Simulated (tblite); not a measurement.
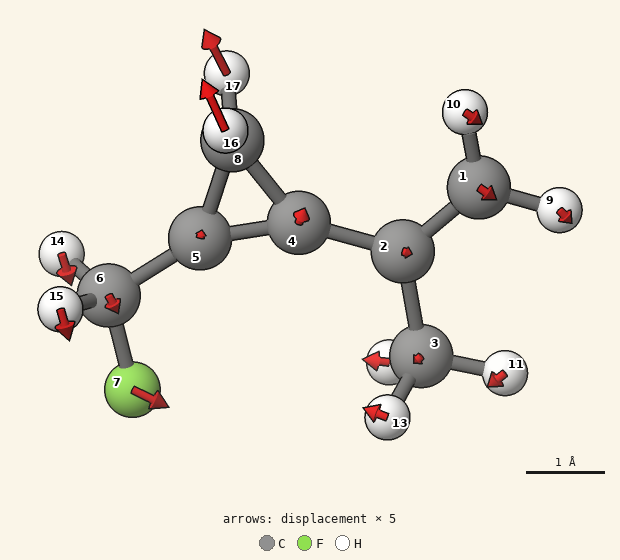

This is a relaxation of C$_{7}$H$_{9}$F. The starting structure is drawn; red arrows show the displacements, magnified 5 times. The two geometries are superimposed by the best rigid fit.

Style: ball-and-stick. Shown at a tilt.

Theory: GFN2-xTB geometry optimisation, gas phase (tblite). 

**Atoms of which element are displaced furthest, and by how much?**

Hydrogen: up to 0.15 Å, against 0.11 Å for fluorine.

**What happened in the run?**

Over 44 geometry steps the energy falls by 0.242 eV. The largest moves after the best rigid fit, 0.15 Å, are those of H atoms. Largest moves by element: H 0.15 Å, F 0.11 Å, C 0.10 Å. Among the contacts that change: C–C 1.441 → 1.500 Å, C–C 1.435 → 1.463 Å, C–C 1.401 → 1.426 Å, C–H 1.108 → 1.087 Å. Among the angles between lasting bonds that change: H–C–H 119.3° → 113.4°, C–C–H 116.3° → 119.8°, C–C–H 116.8° → 119.8°. Cost: 0.44 s on 1 thread of Arm Neoverse N1, on a shared host.
